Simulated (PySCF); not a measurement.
# Ar²⁺: atomic calculation

- system: Ar²⁺, configuration 1s2 2s2 2p6 3s1 3p5, multiplicity 3.
- method: unrestricted PBE, aug-cc-pCVTZ-DK plus 1 even-tempered diffuse shell per l, spin-free X2C-1e, Gaussian nucleus (PySCF)

Input:
```python
from pyscf import gto, scf, dft, mp, cc
import basis_set_exchange as bse
mol = gto.M(atom="Ar 0 0 0", charge=2, spin=2, symmetry="D2h",
            basis=gto.basis.parse(bse.get_basis("aug-cc-pCVTZ-DK", elements=["Ar"], fmt="nwchem", augment_diffuse=1)),
            nucmod="G")
mf = dft.UKS(mol, xc="PBE").sfx2c1e()
mf.irrep_nelec = {'Ag': (3, 2), 'B1u': (2, 2), 'B2u': (2, 2), 'B3u': (2, 1)}
mf.kernel()
```

The script is an equivalent of what the driver set up; the driver started from orbitals of its own, so the log can be shorter than this script's would be, and it computed the properties (radii, ⟨L²⟩, response) afterwards. It held the occupations shell by shell, which the script's counts by irreducible representation don't always enforce.

Hardware: 1 CPU thread, shared host.

Log (extracts):
```
damping factor = 0
level_shift factor = 0
DIIS = <class 'pyscf.scf.diis.CDIIS'>
diis_start_cycle = 1
diis_space = 10
diis_damp = 0
SCF conv_tol = 1e-09
SCF conv_tol_grad = None
number electrons alpha = 9  beta = 7
XC functionals = PBE
    J. P. Perdew, K. Burke, and M. Ernzerhof.,  Phys. Rev. Lett. 77, 3865 (1996)
    J. P. Perdew, K. Burke, and M. Ernzerhof.,  Phys. Rev. Lett. 78, 1396 (1997)
    J. P. Perdew, K. Burke, and M. Ernzerhof.,  Phys. Rev. Lett. 77, 3865 (1996)
    J. P. Perdew, K. Burke, and M. Ernzerhof.,  Phys. Rev. Lett. 78, 1396 (1997)
cycle= 1 E= -527.026574708392  delta_E= -0.0138  |g|= 0.0227  |ddm|= 0.231
cycle= 2 E= -527.026733727927  delta_E= -0.000159  |g|= 0.0111  |ddm|= 0.036
cycle= 3 E= -527.026761443504  delta_E= -2.77e-05  |g|= 0.00203  |ddm|= 0.00947
cycle= 4 E= -527.02676171288  delta_E= -2.69e-07  |g|= 0.000176  |ddm|= 0.000734
cycle= 5 E= -527.026761723703  delta_E= -1.08e-08  |g|= 1.01e-05  |ddm|= 0.000219
cycle= 6 E= -527.026761723728  delta_E= -2.47e-11  |g|= 5.92e-07  |ddm|= 9.39e-06
converged SCF energy = -527.026761723728  <S^2> = 2.0017063  2S+1 = 3.0011373
```

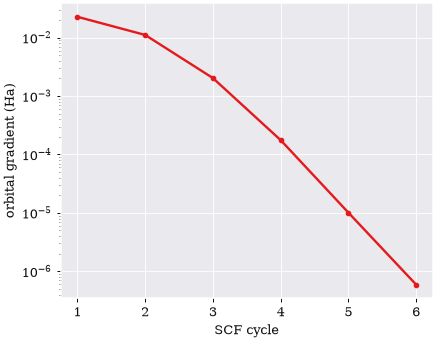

Convergence: orbital gradient against the SCF cycle. The residual falls at every step. It goes from 0.023 to 5.9×10⁻⁷ in 6 steps.

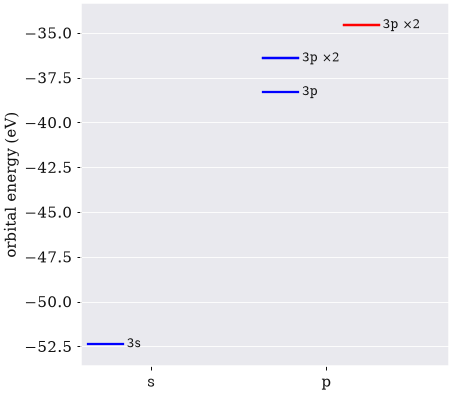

Orbital energies of the mean field, from the top down to −52.4 eV, by angular momentum, α spin at the left of each column and β at the right; ×n counts the orbitals under one label. Empty levels that the record names by l alone aren't drawn. The highest filled orbital is 3p β at −34.6 eV, the lowest empty one s β at −49.3 eV.

Results in brief:

- outcome: converged
- total energy: −527.026762 hartree
- ⟨S²⟩: 2.002
- ⟨L²⟩: 2.01
- SCF iterations: 6
- CPU time: 10 s (integrals apart)

Remarks:

The driver held the occupations shell by shell, and empty s levels lie below the filled 3p. This is not the ground configuration of the species. Limits: unstable response matrix: no polarizability.
